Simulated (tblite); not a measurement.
Geometry relaxation, with input and output: C₂H₇Cl₂NSi₂

C₂H₇Cl₂NSi₂, computed with GFN2-xTB geometry optimisation, gas phase (tblite 0.8.0).

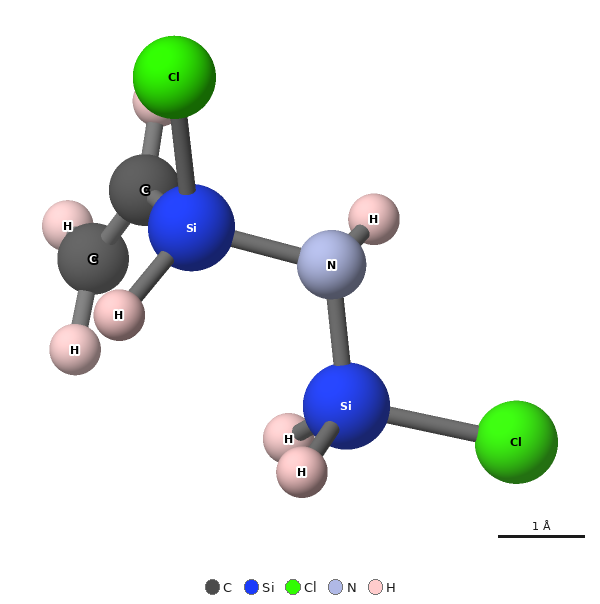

**Figure 1.** The starting structure (ball-and-stick view, seen at a tilt). Bond lengths as drawn: Cl–Si 2.03 to 2.04 Å, C–C 1.34 Å, C–H 1.08 to 1.10 Å, C–Si 1.83 Å, H–N 1.02 Å, H–Si 1.48 Å and N–Si 1.68 to 1.69 Å.

Input:
```
{"job": {"xc": "GFN2-xTB", "basis": "xTB", "kind": "relax"}, "charge": 0, "multiplicity": 1}
C      2.125500     0.871400    -0.199200
C      1.551000    -0.305200    -0.491200
Si     0.187000    -1.124100     0.408300
Cl     0.574900    -3.096900     0.118200
N     -1.290500    -0.750500    -0.320700
Si    -1.938400     0.652800     0.341100
Cl    -3.594400     1.180400    -0.724800
H      1.799200     1.504600     0.633600
H      2.945000     1.247200    -0.800100
H      1.934800    -0.884900    -1.315700
H      0.178800    -0.852700     1.859000
H     -1.164400    -0.632700    -1.324000
H     -0.978800     1.774100     0.227000
H     -2.330400     0.415900     1.745200
```

The first line tells a small driver script what to run in tblite; the rest is the geometry in Å.

Hardware: 1 CPU thread, shared host.

Run as:
```bash
OMP_NUM_THREADS=1 python <driver script> task.json out
```

The program's output:
```
step      E/eV     max force
  0    -637.14732    2.608
  1    -637.30686    1.324
  2    -637.35024    0.746
  3    -637.37310    0.558
  4    -637.41688    0.684
  5    -637.45622    0.673
  6    -637.48599    0.426
  7    -637.51168    0.344
  8    -637.53478    0.416
  9    -637.55813    0.439
 10    -637.57525    0.458
 11    -637.58858    0.348
 12    -637.59822    0.272
 13    -637.60383    0.368
 14    -637.60883    0.199
 15    -637.61357    0.175
 16    -637.61842    0.164
 17    -637.62172    0.155
 18    -637.62523    0.161
 19    -637.62965    0.201
 20    -637.63587    0.195
 21    -637.64308    0.253
 22    -637.64932    0.206
 23    -637.65295    0.205
 24    -637.65521    0.167
 25    -637.65744    0.143
 26    -637.65944    0.126
 27    -637.66086    0.098
 28    -637.66178    0.096
 29    -637.66270    0.095
 30    -637.66389    0.127
 31    -637.66504    0.117
 32    -637.66592    0.103
 33    -637.66654    0.077
 34    -637.66712    0.059
 35    -637.66762    0.076
 36    -637.66825    0.070
 37    -637.66881    0.065
 38    -637.66936    0.069
 39    -637.66985    0.062
 40    -637.67027    0.052
 41    -637.67061    0.051
 42    -637.67093    0.050
 43    -637.67128    0.057
 44    -637.67163    0.054
 45    -637.67192    0.039
 46    -637.67192    0.039
 47    -637.67204    0.036
 48    -637.67226    0.032
 49    -637.67234    0.031
 50    -637.67248    0.027
 51    -637.67258    0.033
 52    -637.67270    0.032
 53    -637.67282    0.033
 54    -637.67294    0.027
 55    -637.67302    0.017
 56    -637.67306    0.013
 57    -637.67311    0.019
 58    -637.67316    0.025
 59    -637.67323    0.024
 60    -637.67329    0.018
 61    -637.67334    0.020
 62    -637.67339    0.020
 63    -637.67344    0.023
 64    -637.67349    0.019
 65    -637.67354    0.025
 66    -637.67360    0.027
 67    -637.67367    0.023
 68    -637.67375    0.027
 69    -637.67382    0.024
 70    -637.67389    0.025
 71    -637.67396    0.025
 72    -637.67403    0.026
 73    -637.67408    0.022
 74    -637.67414    0.027
 75    -637.67420    0.027
 76    -637.67430    0.037
 77    -637.67440    0.038
 78    -637.67451    0.032
 79    -637.67462    0.038
 80    -637.67476    0.043
 81    -637.67499    0.050
 82    -637.67529    0.054
 83    -637.67561    0.049
 84    -637.67586    0.042
 85    -637.67609    0.040
 86    -637.67634    0.049
 87    -637.67657    0.050
 88    -637.67676    0.096
 89    -637.67706    0.052
 90    -637.67747    0.086
 91    -637.67777    0.095
 92    -637.67819    0.090
 93    -637.67852    0.055
 94    -637.67882    0.059
 95    -637.67907    0.090
 96    -637.67936    0.061
 97    -637.67968    0.050
 98    -637.68046    0.070
 99    -637.68089    0.075
100    -637.68146    0.050
101    -637.68142    0.205
102    -637.68209    0.050
103    -637.68242    0.053
104    -637.68332    0.051
105    -637.68351    0.033
106    -637.68364    0.025
107    -637.68379    0.033
108    -637.68406    0.049
109    -637.68437    0.047
110    -637.68467    0.029
111    -637.68483    0.038
112    -637.68493    0.028
113    -637.68502    0.033
114    -637.68524    0.049
115    -637.68539    0.047
116    -637.68552    0.026
117    -637.68561    0.024
118    -637.68567    0.028
119    -637.68574    0.040
120    -637.68580    0.039
121    -637.68587    0.031
122    -637.68594    0.015
123    -637.68600    0.018
124    -637.68605    0.020
125    -637.68610    0.024
126    -637.68616    0.018
127    -637.68621    0.015
128    -637.68629    0.019
129    -637.68639    0.028
130    -637.68651    0.030
131    -637.68663    0.026
132    -637.68674    0.023
133    -637.68683    0.023
134    -637.68692    0.029
135    -637.68703    0.026
136    -637.68715    0.031
137    -637.68729    0.034
138    -637.68745    0.028
139    -637.68761    0.034
140    -637.68775    0.031
141    -637.68789    0.034
142    -637.68808    0.038
143    -637.68832    0.047
144    -637.68858    0.055
145    -637.68880    0.045
146    -637.68901    0.053
147    -637.68921    0.041
148    -637.68946    0.042
149    -637.68969    0.041
150    -637.68995    0.038
151    -637.69013    0.055
152    -637.69031    0.036
153    -637.69049    0.030
154    -637.69066    0.030
155    -637.69074    0.026
156    -637.69091    0.030
157    -637.69108    0.034
158    -637.69125    0.029
159    -637.69137    0.028
160    -637.69147    0.035
161    -637.69156    0.045
162    -637.69165    0.031
163    -637.69175    0.027
164    -637.69182    0.022
165    -637.69190    0.021
166    -637.69196    0.021
167    -637.69201    0.017
168    -637.69206    0.018
169    -637.69212    0.024
170    -637.69217    0.017
171    -637.69222    0.021
172    -637.69228    0.022
173    -637.69233    0.018
174    -637.69237    0.026
175    -637.69244    0.029
176    -637.69253    0.024
177    -637.69267    0.028
178    -637.69277    0.029
179    -637.69280    0.074
180    -637.69297    0.039
181    -637.69309    0.034
182    -637.69332    0.046
183    -637.69343    0.029
184    -637.69354    0.025
185    -637.69363    0.065
186    -637.69375    0.028
187    -637.69380    0.019
188    -637.69389    0.028
189    -637.69395    0.027
190    -637.69401    0.018
191    -637.69404    0.010
192    -637.69406    0.012
193    -637.69409    0.013
194    -637.69412    0.014
195    -637.69413    0.011
196    -637.69415    0.016
197    -637.69415    0.009
198    -637.69416    0.015
199    -637.69417    0.010
200    -637.69418    0.008
201    -637.69419    0.008
202    -637.69420    0.008
203    -637.69421    0.009
204    -637.69423    0.010
205    -637.69425    0.012
206    -637.69427    0.015
207    -637.69429    0.015
208    -637.69432    0.016
209    -637.69436    0.017
210    -637.69440    0.020
211    -637.69447    0.023
212    -637.69454    0.033
213    -637.69453    0.045
214    -637.69466    0.036
215    -637.69472    0.012
216    -637.69477    0.012
217    -637.69484    0.027
218    -637.69488    0.017
219    -637.69492    0.010
220    -637.69498    0.043
221    -637.69505    0.025
222    -637.69509    0.024
223    -637.69499    0.065
224    -637.69519    0.015
225    -637.69522    0.013
226    -637.69520    0.043
227    -637.69530    0.013
228    -637.69533    0.014
229    -637.69521    0.071
230    -637.69543    0.012
231    -637.69549    0.012
232    -637.69186    0.237
233    -637.69556    0.011
234    -637.69561    0.011
235    -637.69469    0.134
236    -637.69572    0.010
237    -637.69579    0.009
238    -637.69150    0.242
239    -637.69584    0.009
240    -637.69588    0.008
241    -637.69191    0.238
242    -637.69594    0.007
243    -637.69599    0.007
244    -637.69208    0.235
245    -637.69604    0.007
246    -637.69609    0.008
247    -637.69441    0.167
248    -637.69616    0.008
249    -637.69621    0.010
250    -637.69588    0.091
251    -637.69630    0.012
252    -637.69634    0.017
253    -637.69636    0.048
254    -637.69642    0.025
255    -637.69644    0.021
256    -637.69665    0.048
257    -637.69676    0.024
258    -637.69683    0.015
259    -637.69687    0.022
260    -637.69686    0.040
261    -637.69694    0.019
262    -637.69699    0.017
263    -637.69707    0.024
264    -637.69721    0.030
265    -637.69726    0.019
266    -637.69735    0.020
267    -637.69745    0.038
268    -637.69756    0.034
269    -637.69763    0.017
270    -637.69767    0.011
271    -637.69771    0.015
272    -637.69775    0.016
273    -637.69780    0.017
274    -637.69786    0.017
275    -637.69792    0.015
276    -637.69797    0.014
277    -637.69801    0.014
278    -637.69803    0.013
279    -637.69805    0.009
280    -637.69806    0.007
281    -637.69808    0.009
282    -637.69809    0.011
283    -637.69812    0.013
284    -637.69814    0.011
285    -637.69816    0.010
286    -637.69818    0.009
287    -637.69819    0.009
288    -637.69820    0.008
289    -637.69821    0.007
290    -637.69822    0.007
291    -637.69823    0.008
292    -637.69824    0.007
293    -637.69825    0.005
294    -637.69825    0.006
295    -637.69826    0.005
296    -637.69826    0.005
297    -637.69827    0.006
298    -637.69827    0.007
299    -637.69828    0.005
300    -637.69828    0.004
```

Trajectory as extended XYZ (Å, eV, eV/Å), 12 frames, from step=0 to step=300:
```
14
Properties=species:S:1:pos:R:3:forces:R:3 step=0 energy=-637.14732
C     2.1255    0.8714   -0.1992   -0.3380  -0.5010  -0.1190
C     1.5510   -0.3052   -0.4912    1.2510   1.4880  -0.0050
Si    0.1870   -1.1241    0.4083    1.1000  -1.6820   1.5890
Cl    0.5749   -3.0969    0.1182   -0.2090   0.1040   0.0850
N    -1.2905   -0.7505   -0.3207   -0.4590  -0.3110  -1.3040
Si   -1.9384    0.6528    0.3411   -1.5080   2.0150   0.6840
Cl   -3.5944    1.1804   -0.7248    0.4610  -0.2030   0.2500
H     1.7992    1.5046    0.6336    0.1610  -0.4290  -0.4490
H     2.9450    1.2472   -0.8001   -0.1230   0.0570   0.1500
H     1.9348   -0.8849   -1.3157    0.2410   0.0900  -0.2410
H     0.1788   -0.8527    1.8590   -0.0930  -0.0910  -0.3600
H    -1.1644   -0.6327   -1.3240   -0.3350  -0.4330   0.0450
H    -0.9788    1.7741    0.2270   -0.2700  -0.1000   0.0970
H    -2.3304    0.4159    1.7452    0.1220  -0.0030  -0.4220
14
Properties=species:S:1:pos:R:3:forces:R:3 step=27 energy=-637.66086
C     2.2087    0.8544   -0.2027    0.0210  -0.0100  -0.0070
C     1.7775   -0.3570   -0.5200   -0.0760   0.0400  -0.0480
Si    0.3379   -1.1884    0.3645    0.0100  -0.0560   0.0110
Cl    0.3302   -3.1668   -0.0266    0.0150   0.0600  -0.0070
N    -1.1669   -0.5530   -0.2223    0.0290   0.0010   0.0360
Si   -2.0367    0.8170    0.3641    0.0110  -0.0060  -0.0010
Cl   -3.5966    1.0339   -0.8769   -0.0190   0.0070   0.0270
H     1.8037    1.3922    0.6391   -0.0070   0.0130  -0.0110
H     2.9809    1.3626   -0.7574    0.0600  -0.0120   0.0010
H     2.2177   -0.8586   -1.3744    0.0310   0.0120   0.0180
H     0.3636   -0.9410    1.7999   -0.0180  -0.0340   0.0200
H    -1.5113   -0.9623   -1.0768   -0.0130  -0.0280  -0.0240
H    -1.2307    2.0341    0.3223    0.0250   0.0020  -0.0330
H    -2.4786    0.5325    1.7238   -0.0700   0.0120   0.0180
14
Properties=species:S:1:pos:R:3:forces:R:3 step=54 energy=-637.67294
C     2.2436    0.8648   -0.2044    0.0140   0.0130   0.0020
C     1.7800   -0.3336   -0.5238   -0.0070  -0.0080   0.0070
Si    0.3400   -1.1746    0.3539   -0.0140  -0.0230   0.0030
Cl    0.3614   -3.1345   -0.1247    0.0030   0.0220   0.0050
N    -1.1884   -0.5574   -0.1901    0.0000  -0.0050   0.0080
Si   -2.0617    0.8235    0.3690    0.0070  -0.0050  -0.0070
Cl   -3.6220    1.0271   -0.8748   -0.0150   0.0050  -0.0080
H     1.8242    1.4372    0.6068   -0.0040  -0.0010   0.0060
H     3.0621    1.3276   -0.7329    0.0140   0.0170  -0.0110
H     2.2499   -0.8600   -1.3473   -0.0030  -0.0010   0.0030
H     0.3809   -1.0010    1.8021   -0.0050  -0.0080  -0.0190
H    -1.5844   -1.0312   -0.9882   -0.0070  -0.0070   0.0080
H    -1.2290    2.0202    0.2884    0.0080  -0.0030   0.0040
H    -2.5574    0.5914    1.7226    0.0100   0.0040  -0.0010
14
Properties=species:S:1:pos:R:3:forces:R:3 step=81 energy=-637.67499
C     2.2357    0.8805   -0.1847   -0.0050   0.0340   0.0040
C     1.7634   -0.3103   -0.5193    0.0160  -0.0070   0.0010
Si    0.3346   -1.1824    0.3457   -0.0160  -0.0410  -0.0230
Cl    0.3944   -3.1342   -0.1684   -0.0090   0.0420   0.0100
N    -1.2071   -0.5867   -0.1827   -0.0110  -0.0080  -0.0080
Si   -2.0415    0.8294    0.3464    0.0090  -0.0010  -0.0100
Cl   -3.6183    1.0573   -0.8718    0.0090  -0.0060  -0.0160
H     1.8214    1.4491    0.6312   -0.0200  -0.0120   0.0380
H     3.0555    1.3484   -0.7073    0.0070  -0.0080  -0.0270
H     2.2310   -0.8262   -1.3503    0.0100  -0.0060  -0.0160
H     0.3755   -1.0400    1.7961    0.0110  -0.0030   0.0180
H    -1.6552   -1.1176   -0.9142    0.0010  -0.0050   0.0040
H    -1.1581    1.9849    0.2269   -0.0080   0.0110   0.0020
H    -2.5318    0.6475    1.7091    0.0070   0.0090   0.0230
14
Properties=species:S:1:pos:R:3:forces:R:3 step=109 energy=-637.68437
C     2.1264    0.9240   -0.0721    0.0050  -0.0070   0.0090
C     1.6803   -0.2380   -0.5254    0.0110   0.0170   0.0080
Si    0.3480   -1.2630    0.3237    0.0110  -0.0320  -0.0330
Cl    0.4101   -3.1639   -0.3531    0.0140   0.0390   0.0030
N    -1.2233   -0.6670   -0.1060   -0.0070   0.0020   0.0180
Si   -1.9142    0.8804    0.2310   -0.0190  -0.0130   0.0130
Cl   -3.5163    1.0517   -0.9642    0.0120   0.0080   0.0090
H     1.7562    1.3539    0.8455    0.0170  -0.0100  -0.0180
H     2.8812    1.4973   -0.5901   -0.0260  -0.0150   0.0140
H     2.1004   -0.6171   -1.4507   -0.0210  -0.0050   0.0100
H     0.4948   -1.2723    1.7776    0.0080   0.0070   0.0170
H    -1.8554   -1.3526   -0.4906   -0.0040   0.0000  -0.0170
H    -0.9245    1.9004   -0.0898   -0.0140  -0.0010  -0.0110
H    -2.3642    0.9658    1.6208    0.0120   0.0110  -0.0220
14
Properties=species:S:1:pos:R:3:forces:R:3 step=136 energy=-637.68715
C     2.1221    0.9203   -0.0296    0.0210  -0.0100   0.0200
C     1.6439   -0.2143   -0.5165    0.0060   0.0230  -0.0130
Si    0.3463   -1.2785    0.3338   -0.0010  -0.0020  -0.0140
Cl    0.4424   -3.1544   -0.3977   -0.0030  -0.0080   0.0020
N    -1.2347   -0.6895   -0.0681   -0.0140   0.0030  -0.0020
Si   -1.8923    0.8860    0.1976   -0.0160  -0.0030  -0.0090
Cl   -3.5291    1.0041   -0.9560   -0.0030   0.0090   0.0100
H     1.8082    1.3012    0.9288    0.0050  -0.0010   0.0050
H     2.8530    1.5167   -0.5551   -0.0230  -0.0110  -0.0030
H     2.0016   -0.5452   -1.4850    0.0170  -0.0010  -0.0040
H     0.5068   -1.3185    1.7852    0.0070   0.0080   0.0180
H    -1.8715   -1.3723   -0.4502   -0.0010  -0.0030   0.0080
H    -0.9070    1.8734   -0.2231   -0.0050   0.0090  -0.0050
H    -2.2904    1.0705    1.5927    0.0100  -0.0120  -0.0110
14
Properties=species:S:1:pos:R:3:forces:R:3 step=163 energy=-637.69175
C     2.2160    0.8659    0.0777    0.0000  -0.0050  -0.0040
C     1.6034   -0.1496   -0.5109    0.0100   0.0120   0.0020
Si    0.3301   -1.2517    0.3262   -0.0030  -0.0050  -0.0010
Cl    0.4775   -3.1368   -0.3716    0.0000   0.0030  -0.0010
N    -1.2566   -0.7024   -0.1079   -0.0220  -0.0140  -0.0060
Si   -1.9131    0.8814    0.1063   -0.0110   0.0050  -0.0170
Cl   -3.7046    0.8778   -0.7950    0.0030  -0.0100   0.0090
H     2.0336    1.1167    1.1104    0.0080  -0.0080  -0.0130
H     2.9277    1.4910   -0.4394   -0.0010   0.0050   0.0040
H     1.8316   -0.3503   -1.5524    0.0040  -0.0020   0.0170
H     0.4791   -1.2617    1.7804    0.0030  -0.0050  -0.0030
H    -1.8911   -1.4092   -0.4481    0.0090   0.0200   0.0110
H    -1.0393    1.8507   -0.5445    0.0030   0.0010   0.0060
H    -2.0950    1.1776    1.5255   -0.0030   0.0030  -0.0030
14
Properties=species:S:1:pos:R:3:forces:R:3 step=190 energy=-637.69401
C     2.3239    0.7977    0.1980   -0.0070   0.0010   0.0040
C     1.5546   -0.0501   -0.4661    0.0040   0.0000   0.0100
Si    0.3202   -1.2263    0.3254    0.0000  -0.0030   0.0010
Cl    0.5245   -3.0745   -0.4572    0.0000   0.0030   0.0080
N    -1.2822   -0.7089   -0.0889   -0.0080  -0.0140  -0.0070
Si   -1.9440    0.8862   -0.0262   -0.0070   0.0050  -0.0030
Cl   -3.8602    0.7122   -0.5947    0.0070   0.0020  -0.0010
H     2.2993    0.8628    1.2737    0.0000  -0.0010  -0.0040
H     3.0137    1.4643   -0.2963    0.0050  -0.0010  -0.0020
H     1.6318   -0.0710   -1.5475   -0.0040   0.0040  -0.0030
H     0.4772   -1.3027    1.7770    0.0090  -0.0030  -0.0080
H    -1.9296   -1.4480   -0.3181    0.0020   0.0100   0.0000
H    -1.2326    1.7527   -0.9604   -0.0050  -0.0030   0.0030
H    -1.8972    1.4052    1.3381    0.0030   0.0010   0.0000
14
Properties=species:S:1:pos:R:3:forces:R:3 step=218 energy=-637.69488
C     2.3796    0.7536    0.2621   -0.0080  -0.0020  -0.0040
C     1.5153    0.0208   -0.4220    0.0040   0.0150   0.0080
Si    0.3140   -1.2105    0.3334   -0.0010  -0.0100  -0.0050
Cl    0.5637   -3.0353   -0.4902    0.0040  -0.0080   0.0000
N    -1.2974   -0.7188   -0.0764   -0.0010  -0.0010   0.0000
Si   -1.9581    0.8776   -0.1130   -0.0030   0.0060   0.0100
Cl   -3.9242    0.6632   -0.4533    0.0130  -0.0030   0.0030
H     2.4604    0.6834    1.3347   -0.0050  -0.0050  -0.0060
H     3.0476    1.4557   -0.2125    0.0050   0.0000  -0.0030
H     1.4872    0.1360   -1.4999    0.0030   0.0000   0.0030
H     0.4773   -1.3249    1.7812   -0.0010   0.0000   0.0070
H    -1.9441   -1.4704   -0.2614   -0.0030   0.0010   0.0000
H    -1.3652    1.6426   -1.2056   -0.0040   0.0090  -0.0010
H    -1.7566    1.5264    1.1796   -0.0030  -0.0010  -0.0130
14
Properties=species:S:1:pos:R:3:forces:R:3 step=245 energy=-637.69604
C     2.4451    0.7014    0.3115   -0.0030  -0.0010  -0.0010
C     1.4829    0.0944   -0.3647    0.0020   0.0010   0.0010
Si    0.3080   -1.1880    0.3462    0.0000  -0.0030   0.0000
Cl    0.6136   -2.9914   -0.5081    0.0030  -0.0010  -0.0030
N    -1.3063   -0.7197   -0.0783    0.0020   0.0040   0.0040
Si   -1.9819    0.8666   -0.1988   -0.0040   0.0020   0.0050
Cl   -3.9717    0.6178   -0.2794   -0.0050   0.0010  -0.0020
H     2.6259    0.4920    1.3532   -0.0020  -0.0050   0.0000
H     3.0983    1.4330   -0.1389   -0.0020   0.0010  -0.0020
H     1.3534    0.3475   -1.4110    0.0060   0.0020  -0.0010
H     0.4553   -1.3359    1.7932   -0.0030   0.0030  -0.0010
H    -1.9471   -1.4829   -0.2359    0.0020   0.0030   0.0000
H    -1.5455    1.5321   -1.4240   -0.0010  -0.0070   0.0000
H    -1.6308    1.6326    0.9918    0.0040   0.0010  -0.0010
14
Properties=species:S:1:pos:R:3:forces:R:3 step=272 energy=-637.69775
C     2.5224    0.6323    0.3638    0.0060   0.0050   0.0050
C     1.4433    0.1977   -0.2669   -0.0060  -0.0140  -0.0060
Si    0.3022   -1.1537    0.3670   -0.0030  -0.0060  -0.0050
Cl    0.6918   -2.9145   -0.5456    0.0010   0.0120   0.0040
N    -1.3163   -0.7186   -0.0747    0.0000   0.0010   0.0090
Si   -2.0198    0.8417   -0.3161   -0.0070  -0.0030   0.0050
Cl   -3.9950    0.6239   -0.0241    0.0060   0.0030  -0.0050
H     2.8212    0.2320    1.3189    0.0040  -0.0030  -0.0040
H     3.1579    1.4049   -0.0406    0.0030   0.0100   0.0050
H     1.1932    0.6408   -1.2240    0.0020  -0.0050   0.0030
H     0.4204   -1.3591    1.8103   -0.0020   0.0030  -0.0090
H    -1.9437   -1.4990   -0.1990   -0.0020   0.0040   0.0040
H    -1.8091    1.3105   -1.6843   -0.0050   0.0000  -0.0090
H    -1.4692    1.7605    0.6721    0.0030  -0.0080   0.0040
14
Properties=species:S:1:pos:R:3:forces:R:3 step=300 energy=-637.69828
C     2.5145    0.6371    0.3825   -0.0030   0.0000  -0.0030
C     1.4300    0.2129   -0.2462    0.0030  -0.0030  -0.0010
Si    0.3070   -1.1651    0.3607   -0.0010  -0.0030   0.0020
Cl    0.6985   -2.8911   -0.6147   -0.0010   0.0030   0.0000
N    -1.3218   -0.7199   -0.0308    0.0000   0.0000  -0.0010
Si   -2.0080    0.8344   -0.3485   -0.0030   0.0010  -0.0010
Cl   -3.9827    0.6567   -0.0287    0.0020   0.0000   0.0000
H     2.8333    0.2063    1.3176   -0.0010   0.0000   0.0040
H     3.1351    1.4308   -0.0039    0.0030   0.0000   0.0010
H     1.1614    0.6848   -1.1840   -0.0020   0.0020  -0.0020
H     0.4439   -1.4172    1.7943    0.0020   0.0010   0.0010
H    -1.9664   -1.4942   -0.0875    0.0010   0.0000   0.0000
H    -1.8099    1.2305   -1.7421    0.0000  -0.0010   0.0020
H    -1.4355    1.7934    0.5880   -0.0010   0.0000  -0.0010
```

Summary:

- outcome: converged
- total energy: −637.6983 eV
- wall time: 3.2 s
- peak memory: 0.2 GiB

Hardware used: one thread of Intel Xeon at 2.8 GHz. The machine was shared with other jobs.
